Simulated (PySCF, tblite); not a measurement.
# C₇H₁₁B: geometry, infrared bands and NMR shifts

Aim: predict the infrared bands and NMR shifts of C₇H₁₁B (`CB[C@H]1CCC12C=C2`).

Programs: tblite 0.8.0 and PySCF 2.14.0, with density-fitted response routines of our own. Each step states its level of theory. These are calculated values for one molecule in the gas phase, unless marked as measured. Atoms count from 0, in the outputs and in this text.

## Step 1: Starting geometry

19 atoms, charge 0, multiplicity 1; geometry from: force field or distance geometry start.

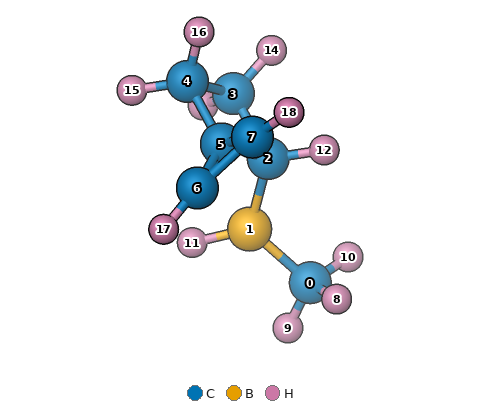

As it starts; carbon blue, boron amber, hydrogen pink, atoms numbered.

## Step 2: Optimising the geometry with GFN2-xTB

Job settings and geometry (Å):

```
{"job": {"kind": "relax", "xc": "GFN2-xTB", "basis": "xTB"}, "charge": 0, "multiplicity": 1}
C      2.788900    -0.604600    -0.084000
B      1.379900    -0.060000    -0.623000
C      0.211500     0.258800     0.419800
C     -0.468700     1.646900     0.164500
C     -1.804500     0.971400    -0.225400
C     -1.124100    -0.338900     0.018800
C     -1.429500    -1.600300    -0.487900
C     -1.721300    -1.235400     0.904500
H      2.631500    -1.557400     0.466100
H      3.458100    -0.778100    -0.936000
H      3.228600     0.146500     0.596900
H      1.209900     0.074300    -1.772700
H      0.466200     0.102500     1.494500
H     -0.020600     2.228900    -0.663200
H     -0.568700     2.235200     1.114600
H     -2.047500     1.123500    -1.295100
H     -2.629800     1.205600     0.478200
H     -1.443700    -2.325900    -1.297300
H     -2.125900    -1.483800     1.884100
```

The run is started by

```
> OMP_NUM_THREADS=1 python probes_run.py task.json out
```

This one command runs all jobs of the session in turn.

The program printed:

```text
step      E/eV     max force
  0    -589.00588    6.468
  1    -590.02778    2.011
  2    -590.21179    3.331
  3    -590.29236    1.656
  4    -590.34430    0.595
  5    -590.37881    0.537
  6    -590.41874    0.763
  7    -590.44275    0.460
  8    -590.46240    0.366
  9    -590.47811    0.320
 10    -590.48936    0.360
 11    -590.49619    0.228
 12    -590.50140    0.150
 13    -590.50555    0.203
 14    -590.50854    0.185
 15    -590.51020    0.104
 16    -590.51121    0.109
 17    -590.51227    0.105
 18    -590.51357    0.116
 19    -590.51499    0.106
 20    -590.51618    0.081
 21    -590.51698    0.060
 22    -590.51749    0.060
 23    -590.51788    0.044
 24    -590.51822    0.044
 25    -590.51847    0.037
 26    -590.51867    0.039
 27    -590.51885    0.034
 28    -590.51902    0.036
 29    -590.51917    0.029
 30    -590.51928    0.027
 31    -590.51938    0.033
 32    -590.51950    0.029
 33    -590.51963    0.037
 34    -590.51977    0.030
 35    -590.51988    0.025
 36    -590.52000    0.030
 37    -590.52014    0.033
 38    -590.52028    0.032
 39    -590.52040    0.024
 40    -590.52051    0.023
 41    -590.52066    0.041
 42    -590.52086    0.052
 43    -590.52109    0.045
 44    -590.52129    0.029
 45    -590.52145    0.029
 46    -590.52157    0.032
 47    -590.52168    0.031
 48    -590.52179    0.030
 49    -590.52190    0.030
 50    -590.52199    0.024
 51    -590.52207    0.024
 52    -590.52215    0.022
 53    -590.52225    0.028
 54    -590.52235    0.028
 55    -590.52246    0.031
 56    -590.52259    0.030
 57    -590.52278    0.038
 58    -590.52307    0.066
 59    -590.52348    0.079
 60    -590.52397    0.067
 61    -590.52445    0.060
 62    -590.52493    0.059
 63    -590.52552    0.084
 64    -590.52640    0.116
 65    -590.52762    0.122
 66    -590.52908    0.091
 67    -590.53062    0.090
 68    -590.53229    0.108
 69    -590.52411    0.367
 70    -590.53512    0.111
 71    -590.53696    0.104
 72    -590.54306    0.308
 73    -590.54696    0.098
 74    -590.54979    0.090
 75    -590.55232    0.207
 76    -590.55438    0.081
 77    -590.55570    0.069
 78    -590.55782    0.100
 79    -590.55847    0.078
 80    -590.55932    0.091
 81    -590.55981    0.054
 82    -590.56027    0.065
 83    -590.56115    0.058
 84    -590.56165    0.068
 85    -590.56217    0.058
 86    -590.56252    0.046
 87    -590.56290    0.038
 88    -590.56325    0.038
 89    -590.56350    0.046
 90    -590.56368    0.030
 91    -590.56387    0.031
 92    -590.56407    0.034
 93    -590.56430    0.037
 94    -590.56460    0.044
 95    -590.56497    0.053
 96    -590.56538    0.050
 97    -590.56576    0.041
 98    -590.56611    0.050
 99    -590.56648    0.061
100    -590.56684    0.051
101    -590.56715    0.047
102    -590.56738    0.042
103    -590.56760    0.041
104    -590.56786    0.047
105    -590.56812    0.040
106    -590.56833    0.032
107    -590.56853    0.030
108    -590.56875    0.042
109    -590.56905    0.046
110    -590.56936    0.065
111    -590.56974    0.062
112    -590.57004    0.035
113    -590.57032    0.039
114    -590.57046    0.023
115    -590.57062    0.029
116    -590.57075    0.032
117    -590.57087    0.031
118    -590.57097    0.023
119    -590.57105    0.018
120    -590.57108    0.011
121    -590.57110    0.010
```

The steps of the relaxation: (not every step is listed)

| step | energy from step 0 (eV) | largest force (eV/Å) |
| --- | --- | --- |
| 0 | 0.0000 | 6.4680 |
| 1 | -1.0219 | 2.0112 |
| 2 | -1.2059 | 3.3312 |
| 3 | -1.2865 | 1.6559 |
| 4 | -1.3384 | 0.5950 |
| 5 | -1.3729 | 0.5375 |
| 6 | -1.4129 | 0.7626 |
| 7 | -1.4369 | 0.4605 |
| 8 | -1.4565 | 0.3664 |
| 18 | -1.5077 | 0.1163 |
| 28 | -1.5131 | 0.0361 |
| 38 | -1.5144 | 0.0323 |
| 48 | -1.5159 | 0.0303 |
| 58 | -1.5172 | 0.0657 |
| 68 | -1.5264 | 0.1083 |
| 78 | -1.5519 | 0.1000 |
| 88 | -1.5574 | 0.0377 |
| 98 | -1.5602 | 0.0496 |
| 108 | -1.5629 | 0.0416 |
| 116 | -1.5649 | 0.0324 |
| 117 | -1.5650 | 0.0308 |
| 118 | -1.5651 | 0.0231 |
| 119 | -1.5652 | 0.0179 |
| 120 | -1.5652 | 0.0107 |
| 121 | -1.5652 | 0.0100 |

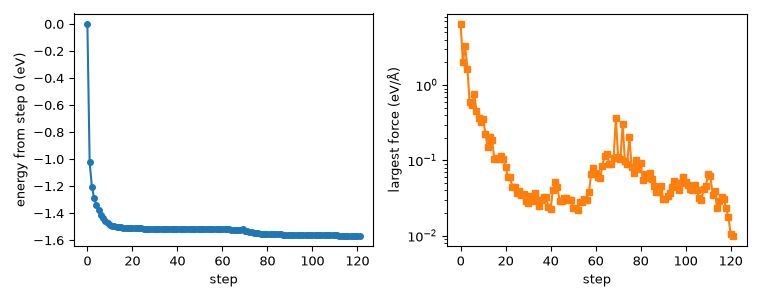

Energy and largest force along the relaxation.

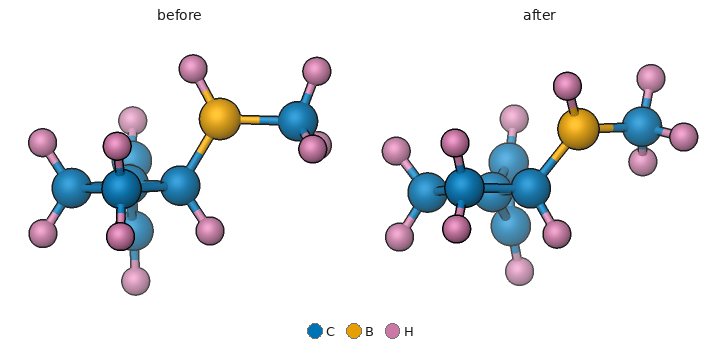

The geometry before (left) and after (right).

Distances of close pairs at the start and the end, largest changes first:

| bond | before (Å) | after (Å) | change (Å) |
| --- | --- | --- | --- |
| C6–C7 | 1.469 | 1.306 | -0.163 |
| C5–C6 | 1.393 | 1.490 | +0.097 |
| C5–C7 | 1.395 | 1.490 | +0.096 |
| C3–H14 | 1.122 | 1.088 | -0.034 |
| C0–B1 | 1.604 | 1.573 | -0.031 |
| C2–C5 | 1.517 | 1.547 | +0.030 |
| B1–C2 | 1.598 | 1.569 | -0.029 |
| C7–H18 | 1.089 | 1.063 | -0.025 |

The end geometry stands in the next job.

## Step 3: Infrared spectrum with GFN2-xTB

Job settings and geometry (Å):

```
{"job": {"kind": "ir", "xc": "GFN2-xTB", "basis": "xTB"}, "charge": 0, "multiplicity": 1}
C      2.343023    -0.990850    -0.130798
B      1.533825     0.321714    -0.441760
C      0.260719     0.669888     0.406822
C     -0.635947     1.868997     0.014886
C     -1.842569     0.938257    -0.193020
C     -0.962657    -0.248167     0.172267
C     -1.006534    -1.636910    -0.366249
C     -1.337723    -1.499586     0.889452
H      1.824037    -1.690860     0.519784
H      2.638633    -1.521412    -1.034180
H      3.273919    -0.716370     0.367771
H      1.890357     1.024520    -1.311387
H      0.505486     0.680655     1.474172
H     -0.313545     2.375828    -0.892133
H     -0.770681     2.608128     0.802132
H     -2.233028     0.918068    -1.210443
H     -2.672854     1.108402     0.493016
H     -0.854930    -2.264602    -1.210160
H     -1.649335    -1.936448     1.807172
```

The program printed:

```text
mode    cm-1     km/mol
  1      47.0      0.25
  2      48.5      0.05
  3      65.1      2.27
  4     119.8      0.34
  5     219.7      0.43
  6     319.9      0.16
  7     338.5      0.37
  8     373.1      3.27
  9     407.1      1.36
 10     590.1      1.64
 11     597.9      4.29
 12     695.8      0.22
 13     728.4     22.43
 14     744.7      4.81
 15     796.0     11.81
 16     817.7     74.01
 17     838.6     15.43
 18     863.1     17.73
 19     930.4      2.20
 20     945.0     13.44
 21     962.7     12.68
 22    1006.1     17.48
 23    1033.7     47.95
 24    1040.3      3.31
 25    1058.2     14.92
 26    1081.7     30.91
 27    1092.2     46.56
 28    1144.9     11.04
 29    1163.1    118.24
 30    1187.4      0.29
 31    1238.5      1.13
 32    1248.9      5.71
 33    1280.7     61.89
 34    1361.6     46.23
 35    1381.4     31.07
 36    1471.3      0.22
 37    1483.6      1.79
 38    1489.4      0.27
 39    1497.3      2.03
 40    1757.7     23.46
 41    2610.9    147.85
 42    2917.0     35.05
 43    2972.3     20.40
 44    2989.8     16.21
 45    2990.9     61.83
 46    3005.0     72.97
 47    3015.5     56.43
 48    3021.1     34.85
 49    3035.1     32.22
 50    3208.9     15.07
 51    3232.1     11.47
```

Which atoms move in the most intense modes:

| cm⁻¹ | km/mol | atoms |
| --- | --- | --- |
| 818 | 74.0 | H10 21 %, B1 20 %, H11 19 %, C0 12 % |
| 1034 | 48.0 | H12 20 %, B1 16 % |
| 1163 | 118.2 | B1 29 %, H12 25 %, H11 15 % |
| 1281 | 61.9 | C2 35 %, H12 23 %, H13 14 %, B1 11 % |
| 2611 | 147.8 | H11 92 % |
| 2991 | 61.8 | H15 56 %, H16 36 % |
| 3005 | 73.0 | H14 67 %, H13 16 % |
| 3016 | 56.4 | H13 73 %, H14 21 % |

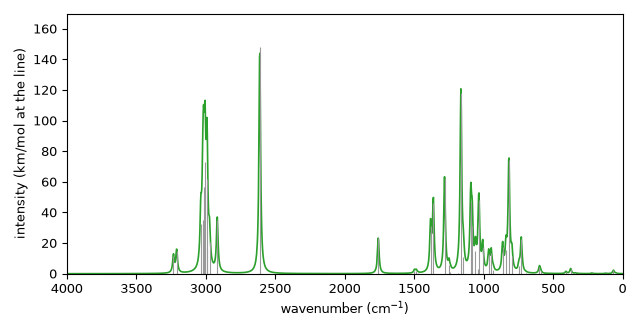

The infrared spectrum from these modes, unscaled. Lines are broadened to a width of 14 cm⁻¹ (Lorentzian).

## Step 4: Shielding tensors: PBE0/pcSseg-1

Settings changed since step 3:

```diff
@@ -1,2 +1,2 @@
-{"job": {"kind": "ir", "xc": "GFN2-xTB", "basis": "xTB"}, "charge": 0, "multiplicity": 1}
+{"job": {"kind": "nmr", "xc": "PBE0", "basis": "pcSseg-1"}, "charge": 0, "multiplicity": 1}
 C      2.343023    -0.990850    -0.130798
```

With the program's defaults for keys left out, this is: GIAO PBE0/pcSseg-1 NMR shielding, non-relativistic, gas phase.

The program printed:

```text
coarse grid: 15512 points
cycle   1  E = -297.5637387166  dE =  1.126e+00  |g| = 4.766e-01  |ddm| = 3.913e+00
cycle   2  E = -297.5568977128  dE =  6.841e-03  |g| = 5.173e-01  |ddm| = 1.029e+00
cycle   3  E = -297.6270732399  dE = -7.018e-02  |g| = 7.153e-02  |ddm| = 5.879e-01
cycle   4  E = -297.6280369658  dE = -9.637e-04  |g| = 2.984e-02  |ddm| = 9.197e-02
cycle   5  E = -297.6282431526  dE = -2.062e-04  |g| = 6.721e-03  |ddm| = 3.152e-02
cycle   6  E = -297.6282521082  dE = -8.956e-06  |g| = 3.154e-03  |ddm| = 8.114e-03
final grid: 148760 points
cycle   7  E = -297.6764539144  dE = -4.453e-05  |g| = 1.057e-02  |ddm| = 4.596e-02
cycle   8  E = -297.6764245129  dE =  2.940e-05  |g| = 1.521e-02  |ddm| = 2.512e-02
cycle   9  E = -297.6764820991  dE = -5.759e-05  |g| = 2.280e-03  |ddm| = 1.496e-02
cycle  10  E = -297.6764833770  dE = -1.278e-06  |g| = 3.470e-04  |ddm| = 2.095e-03
cycle  11  E = -297.6764834001  dE = -2.309e-08  |g| = 1.655e-04  |ddm| = 4.653e-04
cycle  12  E = -297.6764834065  dE = -6.451e-09  |g| = 2.567e-05  |ddm| = 1.642e-04
cycle  13  E = -297.6764834067  dE = -1.539e-10  |g| = 6.724e-06  |ddm| = 3.282e-05
converged SCF energy = -297.6764834067

GIAO shielding tensors (ppm)
atom      isotropic    diamagn.    paramagn.     s11        s22        s33       span
  0 C      171.675     252.536     -80.860    148.424    177.060    189.541     41.117
  1 B        9.698     189.485    -179.787    -62.023    -23.337    114.454    176.477
  2 C      136.818     249.977    -113.158    108.917    135.128    166.410     57.492
  3 C      164.944     250.541     -85.597    150.927    166.015    177.890     26.962
  4 C      149.680     248.638     -98.958    123.427    144.836    180.775     57.348
  5 C      161.038     241.141     -80.103    113.524    118.067    251.523    138.000
  6 C       52.511     254.371    -201.860    -91.602     66.997    182.139    273.742
  7 C       53.409     256.953    -203.544    -87.055     65.438    181.845    268.900
  8 H       30.901      32.664      -1.763     27.000     31.394     34.308      7.308
  9 H       30.769      29.669       1.100     27.507     28.568     36.232      8.724
 10 H       31.326      28.465       2.861     26.899     29.162     37.917     11.017
 11 H       23.776      30.416      -6.641     17.308     26.485     27.534     10.225
 12 H       28.906      32.226      -3.320     25.364     28.886     32.468      7.104
 13 H       29.566      30.665      -1.099     26.293     27.110     35.294      9.000
 14 H       29.463      29.960      -0.497     25.958     27.338     35.094      9.136
 15 H       29.493      30.276      -0.783     26.664     27.217     34.597      7.934
 16 H       29.432      30.191      -0.759     26.367     27.409     34.519      8.151
 17 H       24.156      33.007      -8.850     20.335     25.469     26.666      6.331
 18 H       23.855      33.565      -9.710     20.137     25.334     26.094      5.957
```

Wall time 55 s (1 thread of Arm Neoverse N1, shared host); peak memory 0.86 GiB.

The references, computed at this level on geometries of the same kind, shield at (ppm): 1H TMS 31.72, 13C TMS 186.9, 11B BF3·OEt2 100.1. Their shielding less the atom's gives the shift. The references are single molecules in the gas phase. Atoms listed in one row are averaged.

| atoms | environment | σ (ppm) | δ (ppm) | δ scaled to CDCl3 |
| --- | --- | --- | --- | --- |
| C6 | alkene CH | 52.5 | 134.4 | 129.3 |
| C7 | alkene CH | 53.4 | 133.5 | 128.4 |
| C2 | sp3 CH bonded to B | 136.8 | 50.1 | 47.0 |
| C4 | sp3 CH2 in a ring | 149.7 | 37.2 | 34.4 |
| C5 | three-membered-ring carbon | 161.0 | 25.9 | 23.4 |
| C3 | sp3 CH2 in a ring | 164.9 | 22.0 | 19.5 |
| C0 | methyl carbon bonded to B | 171.7 | 15.2 | 13.0 |
| H11 | hydrogen on a boron bonded to 2 C | 23.78 | 7.94 | – |
| H18 | hydrogen on an alkene CH | 23.86 | 7.86 | 7.52 |
| H17 | hydrogen on an alkene CH | 24.16 | 7.56 | 7.23 |
| H12 | hydrogen on an sp3 CH bonded to B | 28.91 | 2.81 | 2.76 |
| H16 | hydrogen on an sp3 CH2 in a ring | 29.43 | 2.29 | 2.26 |
| H14 | hydrogen on an sp3 CH2 in a ring | 29.46 | 2.25 | 2.23 |
| H15 | hydrogen on an sp3 CH2 in a ring | 29.49 | 2.22 | 2.20 |
| H13 | hydrogen on an sp3 CH2 in a ring | 29.57 | 2.15 | 2.13 |
| H8, H9, H10 | hydrogen on a methyl carbon bonded to B | 31.00 | 0.72 | 0.78 |
| B1 | boron bonded to 2 C, H | 9.7 | 90.4 | – |

The scaled column applies a straight-line fit of computed shieldings to shifts measured in CDCl3 (root-mean-square error 0.16 ppm for H, 1.9 ppm for C).

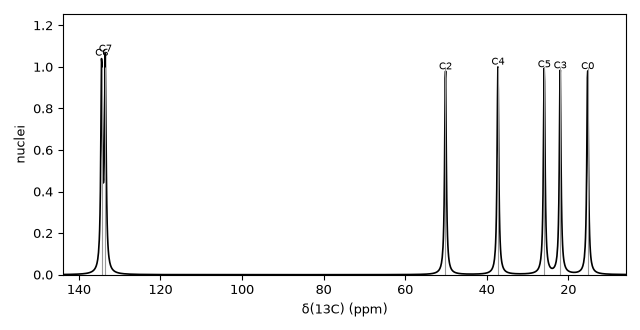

13C lines at the computed shifts, without couplings. Lines are broadened to a width of 0.48 ppm (Lorentzian).

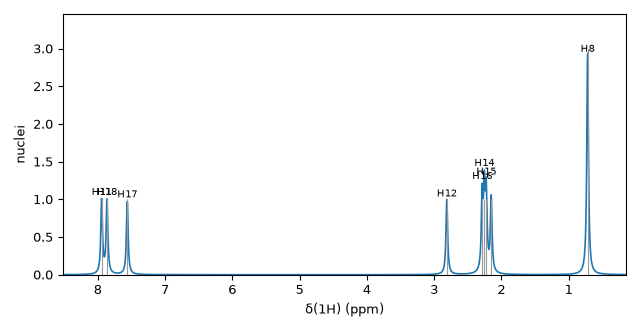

1H lines at the computed shifts, without couplings. Lines are broadened to a width of 0.03 ppm (Lorentzian).

The run also stored atomic charges by several schemes (e):

| atoms | Mulliken | IAO | Hirshfeld | ESP fit |
| --- | --- | --- | --- | --- |
| C0 | -0.53 | -0.58 | -0.20 | -0.74 |
| B1 | 0.37 | 0.20 | 0.18 | 0.52 |
| C2 | -0.37 | -0.28 | -0.11 | -0.30 |
| C3 | -0.16 | -0.26 | -0.08 | -0.19 |
| C4 | -0.09 | -0.29 | -0.08 | -0.15 |
| C5 | -0.25 | 0.05 | 0.01 | 0.35 |
| C6 | -0.06 | -0.16 | -0.04 | -0.28 |
| C7 | -0.03 | -0.16 | -0.04 | -0.32 |

Mulliken charges:

C0 -0.53; B1 0.37; C2 -0.37; C3 -0.16; C4 -0.09; C5 -0.25; C6 -0.06; C7 -0.03; H8 0.12; H9 0.12; H10 0.13; H11 0.00; H12 0.13; H13 0.11; H14 0.11; H15 0.11; H16 0.11; H17 0.07; H18 0.07

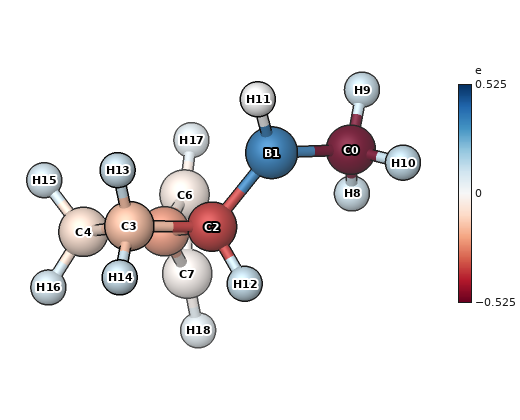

Mulliken charges, as colours on the atoms.

Mayer bond orders: C0–B1 1.05, B1–C2 0.97, C2–C3 1.04, C3–C4 1.07, C4–C5 0.98, C5–C6 0.92, C6–C7 1.73, C5–C2 0.92, C7–C5 0.91.

Ring of atoms C2, C3, C4, C5: NICS(0) -0.1, NICS(1) 0.7, NICS(1)zz 2.6 ppm (means of both faces).

Ring of atoms C5, C6, C7: NICS(0) -29.0, NICS(1) -8.1, NICS(1)zz -16.0 ppm (means of both faces).

In rings of three or four atoms NICS is ruled by the nearby σ bonds, so it says little on aromaticity.

## Step 5: Summary of results

| quantity | value |
| --- | --- |
| strongest single infrared mode (GFN2-xTB) | 2611 cm⁻¹, 148 km/mol |
| zero-point energy (GFN2-xTB) | 97.9 kcal/mol |
| 13C shifts against TMS (PBE0/pcSseg-1) | 134.4, 133.5, 50.1, 37.2, 25.9, 22.0, 15.2 ppm |
| 1H shifts against TMS (PBE0/pcSseg-1, means over atoms taken as alike) | 7.94, 7.86, 7.56, 2.81, 2.29, 2.25, 2.22, 2.15, 0.72 ppm |
| 11B shifts against BF3·OEt2 (PBE0/pcSseg-1) | 90.4 ppm |

What this shows: Over 121 steps the energy fell by 1.565 eV; of the close pairs, C6–C7 changed most, 1.469 to 1.306 Å. No mode is imaginary among the 51: a minimum at this level. The strongest single mode, at 2611 cm⁻¹, moves mainly H11. GFN2-xTB is a fitted tight-binding method: band positions and strengths are rough. Its intensities can rank the bands wrongly.
